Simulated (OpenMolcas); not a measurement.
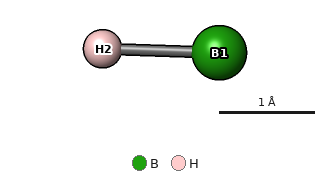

**Figure 1.** The starting structure (ball-and-stick view, seen at a tilt; atoms are numbered from 1 in the order of the input). Bond lengths as drawn: B–H 1.23 Å.

## Geometry relaxation of BH (part 1 of 3)

System: BH (borane(1)).
Method: CASSCF/ANO-XS-VDZP, DKH2 (OpenMolcas 26.06).

Input file
```
* BH CASSCF
>>> EXPORT MOLCAS_PRINT=2

&gateway
  coord=struct.xyz
  basis=ANO-XS-VDZP
  group=NoSym
  ricd
>>> COPY $CurrDir/step2.RasOrb $Project.RasOrb
>>> EXPORT MOLCAS_MAXITER=40
>>> Do While

&seward
  relativistic=R02E00

&rasscf
  fileorb=$Project.RasOrb
  spin=1
  nactel=4 0 0
  inactive=1
  ras2=5
  orblisting=Nothing

&slapaf
>>> EndDo
```

File struct.xyz
```
2

B      0.000000     0.000000     0.000000
H      0.000000     0.000000     1.232400
```

Run as:
```bash
export MOLCAS_MEM=1860
pymolcas step8.inp > step8.log
```

Log
```
--- Start Module: gateway ---

                                              &GATEWAY

                       available to each process: 1.9 GB of memory, 1 thread

++    Symmetry information:
      ---------------------

                    Character Table for C1

                             E
                    a        1  x, y, xy, Rz, z, xz, Ry, yz, Rx, I
--

++    Basis set information:
      ----------------------

      Basis set label: B.ANO-XS...3S2P1D.

      Electronic valence basis set:
      ------------------
      Associated Effective Charge   5.000000 au
      Associated Actual Charge      5.000000 au
      Nuclear Model: Finite nucleus - Gaussian distribution
        Gaussian exponent, Xi/bohr**(-2):  7.11787E+08

      Shell  nPrim  nBasis  Cartesian Spherical Contaminant
         s       8       3        X
         p       4       2        X
         d       1       1                 X

      Basis set label: H.ANO-XS...2S1P.

      Electronic valence basis set:
      ------------------
      Associated Effective Charge   1.000000 au
      Associated Actual Charge      1.000000 au
      Nuclear Model: Finite nucleus - Gaussian distribution
        Gaussian exponent, Xi/bohr**(-2):  2.12482E+09

      Shell  nPrim  nBasis  Cartesian Spherical Contaminant
         s       4       2        X
         p       1       1        X
--

++    Molecular structure info:
      -------------------------

                    ************************************************
                    **** Cartesian Coordinates / bohr, angstrom ****
                    ************************************************

     Center  Label                x              y              z                     x              y              z
        1      B1               0.000000       0.000000       0.000000              0.000000       0.000000       0.000000
        2      H2               0.000000       0.000000       2.328898              0.000000       0.000000       1.232400
--

            Nuclear Potential Energy              2.14693773 au

--- Stop Module: gateway /rc=_RC_ALL_IS_WELL_ ---

>>> COPY step2.RasOrb step8.RasOrb

>>> EXPORT MOLCAS_MAXITER = 40

--- Start Module: seward ---

                                              &SEWARD

                       available to each process: 1.9 GB of memory, 1 thread

               SEWARD will generate:
                  Multipole Moment integrals up to order  2
                  Kinetic Energy integrals
                  Nuclear Attraction integrals (finite nuclei - Gaussian type)
                  One-Electron Hamiltonian integrals
                  Velocity integrals
                  Relativistic Douglas-Kroll-Hess integrals:
                    - Parametrization         : EXP
                    - DKH order of Hamiltonian: 2
                    - DKH order of Properties : 0
                         - multipole moment operators
                         - electric potential operators
                         - contact operators
                  Orbital angular momentum around (  0.0000   0.0000   0.1953 )
                  Velocity quadrupole around (  0.0000   0.0000   0.1953 )
                  RI decomposed two-electron repulsion integrals stored Cholesky style
                   - acCD auxiliary basis
                   - CD Threshold:   1.00E-04

                   Integrals are discarded if absolute value <: 1.00E-14
                   Integral cutoff threshold is set to       <: 1.00E-16

            Nuclear Potential Energy              2.14693773 au

      Basis set specifications :
      Symmetry species         a
      Basis functions           19

--- Stop Module: seward /rc=_RC_ALL_IS_WELL_ ---

--- Start Module: rasscf ---

                                              &RASSCF

                       available to each process: 1.9 GB of memory, 1 thread

      Header of the ONEINT file:
      --------------------------

      OrdInt status: non-squared

      Cartesian coordinates in angstrom:
      -----------------------------------------------------
      No.  Label        X            Y            Z
      -----------------------------------------------------
       1   B1         0.00000000   0.00000000   0.00000000
       2   H2         0.00000000   0.00000000   1.23240000
      -----------------------------------------------------
      Nuclear repulsion energy =    2.14693773

++    Wave function specifications:
      -----------------------------

      Number of closed shell electrons           2
      Number of electrons in active shells       4
      Max number of holes in RAS1 space          0
      Max nr of electrons in RAS3 space          0
      Number of inactive orbitals                1
      Number of active orbitals                  5
      Number of secondary orbitals              13
      Spin quantum number                      0.0
      State symmetry                             1
--

++    Orbital specifications:
      -----------------------

      Symmetry species                           1
                                                 a
      Frozen orbitals                            0
      Inactive orbitals                          1
      Active orbitals                            5
      RAS1 orbitals                              0
      RAS2 orbitals                              5
      RAS3 orbitals                              0
      Secondary orbitals                        13
      Deleted orbitals                           0
      Number of basis functions                 19
--

++    CI expansion specifications:
      ----------------------------

      Number of CSFs                            50
      Number of spin combinations               55
      Number of determinants                   100
      Number of root(s) required                 1
      Root chosen for geometry opt.              1
      CI root used                               1

      highest root included in the CI            1
      max. size of the explicit Hamiltonian     50
--

++    Optimization specifications:
      ----------------------------

      RASSCF algorithm: LK RI/DF
      Maximum number of macro iterations       200
      Maximum number of SX iterations          100
      Threshold for RASSCF energy            1.000E-08
      Threshold for max MO rotation          1.000E-01
      Threshold for max BLB element          1.000E-04
      Level shift parameter                  5.000E-01
      Make Quasi-Newton update
--

      The MO-coefficients are taken from the file:
      step8.RasOrb
      Title: RASSCF average (pseudo-natural) orbitals

      Total molecular charge    0.00

      ************************************************************************************************************************
      *                                            Wave function control section                                             *
      ************************************************************************************************************************

                                         RASSCF iterations: Energy and convergence statistics
                                         ----------------------------------------------------

          iter iter root      energy       change     param      element    value   shift minimum  type update hh:mm:ss
 Nr of preliminary CI iterations:   1
        1   1   13    1   -25.16605054    0.00E+00   1.38E-01*   3  16 1 -8.98E-02*  0.00   0.00    SX    NO    0:00:00
        2   1   10    1   -25.17989174   -1.38E-02*  6.62E-02    3  16 1 -2.04E-02*  0.00   0.00    SX    NO    0:00:00
        3   1    9    1   -25.18243686   -2.55E-03* -3.50E-02    2  16 1 -5.56E-03*  0.00   0.00    SX    NO    0:00:00
        4   1    8    1   -25.18302390   -5.87E-04* -2.71E-02    2  16 1 -3.65E-03*  0.00   0.00    SX    NO    0:00:00
        5   1    8    1   -25.18320431   -1.80E-04* -3.60E-02    2  16 1 -2.13E-03*  0.00   2.50    LS   YES    0:00:00
        6   1    8    1   -25.18330549   -1.01E-04* -1.89E-02    3  16 1  6.53E-04*  0.00   1.15    QN   YES    0:00:00
        7   1    8    1   -25.18333274   -2.72E-05* -2.64E-02    4  12 1 -3.59E-04*  0.00   2.50    LS   YES    0:00:00
        8   1    7    1   -25.18334822   -1.55E-05*  4.77E-03    2  16 1  9.84E-04*  0.00   1.08    QN   YES    0:00:00
        9   1    7    1   -25.18335401   -5.79E-06* -1.83E-03    3  16 1 -3.29E-04*  0.00   1.34    QN   YES    0:00:00
       10   1    6    1   -25.18335458   -5.62E-07* -3.96E-04    3  16 1 -6.52E-05   0.00   1.09    QN   YES    0:00:00
       11   1    5    1   -25.18335460   -2.46E-08* -2.07E-04    2  16 1 -2.01E-05   0.00   1.46    QN   YES    0:00:00
       12   1    4    1   -25.18335461   -4.55E-09   2.99E-05    3  16 1  8.62E-06   0.00   1.09    QN   YES    0:00:00
      Convergence after 12 iterations
       13   1    4    1   -25.18335461   -1.75E-10   2.99E-05    3  16 1  2.97E-06   0.00   1.09    QN   YES    0:00:00

      ************************************************************************************************************************
                                                      Wave function printout:
                       occupation of active orbitals, and spin coupling of open shells (u,d: Spin up or down)
      ************************************************************************************************************************

      Note: transformation to natural orbitals
      has been made, which may change the order of the CSFs.

      printout of CI-coefficients larger than  0.05 for root  1
      energy=     -25.183355
      conf/sym  11111     Coeff  Weight
             1  22000  -0.95831 0.91835
             8  20200   0.18979 0.03602
            10  20020   0.18979 0.03602
            25  02002   0.08633 0.00745

      Natural orbitals and occupation numbers for root  1
      sym 1:   1.982344   1.853037   0.073050   0.073050   0.018518

      ************************************************************************************************************************
      *                                                    Final results                                                     *
      ************************************************************************************************************************

++    Final optimization conditions:
      ------------------------------

      Average CI energy                             -25.18335461
      RASSCF energy for state  1                    -25.18335461
      Super-CI energy                                -0.00000000
      RASSCF energy change                           -0.00000000
      Max change in MO coefficients              -3.141E-05
      Max non-diagonal density matrix element     2.991E-05
      Maximum BLB matrix element                  2.972E-06
      (orbital pair   3,  16 in symmetry   1)
      Norm of electronic gradient            3.904E-06
--

      Final state energy(ies):
      ------------------------

::    RASSCF root number  1 Total energy:    -25.18335461
      Von Neumann Entropy (Root   1) =  0.52605

      Mulliken population analysis for root number:  1
      -----------------------------------------------

++    Molecular charges:
      ------------------

      Mulliken charges per centre
      ---------------------------

                B1      H2
      Total    5.0344  0.9656

      N-E     -0.0344  0.0344

      Total electronic charge=    6.000000

      Total            charge=   -0.000000
--

      Expectation values of various properties for root number:  1
      -----------------------------------------------------------

++    Molecular properties:
      ---------------------

      Charge (e):
                      =   -0.0000
      Dipole Moment (debye):
      Origin of the operator (angstrom)=    0.0000    0.0000    0.1034
                   X= -1.8146E-14               Y=  1.3250E-14               Z=  1.3669E+00           Total=  1.3669E+00
      Quadrupole Moment (debye*angstrom):
      Origin of the operator (angstrom)=    0.0000    0.0000    0.1034
                  XX= -6.5220E+00              XY=  1.3318E-13              XZ= -3.3806E-15              YY= -6.5220E+00
                  YZ= -1.2429E-14              ZZ= -9.7085E+00
      In traceless form (debye*angstrom)
                  XX=  1.5932E+00              XY=  1.9978E-13              XZ= -5.0709E-15              YY=  1.5932E+00
                  YZ= -1.8644E-14              ZZ= -3.1865E+00
--

      LoProp population analysis for root number:  1
      -----------------------------------------------

++    LoProp analysis:
      ----------------

++    Static properties:
      ------------------

      LoProp Charges per center

                   B1       H2
      Nuclear      5.0000   1.0000
      Electronic  -4.9724  -1.0276

      Total        0.0276  -0.0276
--

      Natural Bond Order analysis for root number:  1

++    Natural Bond Order analysis
      ---------------------------
      Based on LoProp computed density
      -------------------------------------------------------------------------------------
      Atom A       Atom B       Bond Order
      -------------------------------------------------------------------------------------
      NBO located      0.998 non-bonded electrons on atom B1
      The remaining    2.278 electrons are to be considered as diffuse
--

--

      Average orbitals are written to the RASORB file
      Natural orbitals for root   1 are written to the RASORB.1 file
      Spin density orbitals for root   1 are written to the SPDORB.1 file

--- Stop Module: rasscf /rc=_RC_ALL_IS_WELL_ ---

--- Start Module: slapaf ---

                                              &SLAPAF

                       available to each process: 1.9 GB of memory, 1 thread

--- Stop Module: slapaf /rc=_RC_INVOKED_OTHER_MODULE_ ---

--- Start Module: alaska ---

                                              &ALASKA

                       available to each process: 1.9 GB of memory, 1 thread

                     Threshold for contributions to the gradient: 1.000E-07

                    ********************************************
                    * Symmetry Adapted Cartesian Displacements *
                    ********************************************

           Irreducible representation : a
           Basis function(s) of irrep: x, y, xy, Rz, z, xz, Ry, yz, Rx, I

 Basis Label        Type   Center Phase
   1   B1           x         1     1
   2   B1           y         1     1
   3   B1           z         1     1
   4   H2           x         2     1
   5   H2           y         2     1
   6   H2           z         2     1

                     No automatic utilization of translational and rotational invariance of the energy is employed.

 RI-ERI gradients!

 **************************************************
 *              Molecular gradients               *
 **************************************************

  Irreducible representation: a
 ------------------------------------------------------------------------------------------
                              X                       Y                       Z
 ------------------------------------------------------------------------------------------
  B1                3.40473262399360E-16    3.00384466228363E-16    1.34812271939602E-02
  H2               -3.40473262399361E-16   -3.00384466228362E-16   -1.34812271939606E-02
 ------------------------------------------------------------------------------------------

--- Stop Module: alaska /rc=_RC_ALL_IS_WELL_ ---

--- Start Module: slapaf ---

                                              &SLAPAF

                       available to each process: 1.9 GB of memory, 1 thread

++       Slapaf input parameters:
         ------------------------

 Maximum number of iterations:                40
 Convergence test a la Schlegel.
 Convergence criterion on gradient/para.<=: 3.0E-04
 Convergence criterion on step/parameter<=: 3.0E-04
 Convergence criterion on energy change <=: 0.0E+00
 Parameters for step-restricted optimization
 Maximum step length (initial seed):       3.00E-01

 -RFO activated with parameters:
   Maximum number of data points used in RFO:      5
 Line search is performed

 -Optimization for minimum.
  Optimization method: RS-RFO.

 -Initial Hessian guessed by Hessian Model Function (HMF).
  HMF augmented with weak interactions.

 -Hessian update method: Broyden-Fletcher-Goldfarb-Shanno
  Maximum number of points in Hessian update:  5

 -Relaxation will be done on non-redundant internal coordinates, based on
  force constant weighted redundant internal coordinates.

--

 ******************************************
 * Statistics of the internal coordinates *
 ******************************************
 Translations and Rotations:         0
 Bonds                     :         1
 Angles                    :         0
 Torsions                  :         0
 Out-of-plane angles       :         0
```

Timing: the OpenMolcas run behind this (2 atoms in its input) took 3.6 s on one thread of Intel Xeon 6975P-C (Granite Rapids). The host was shared, so the time is rough.
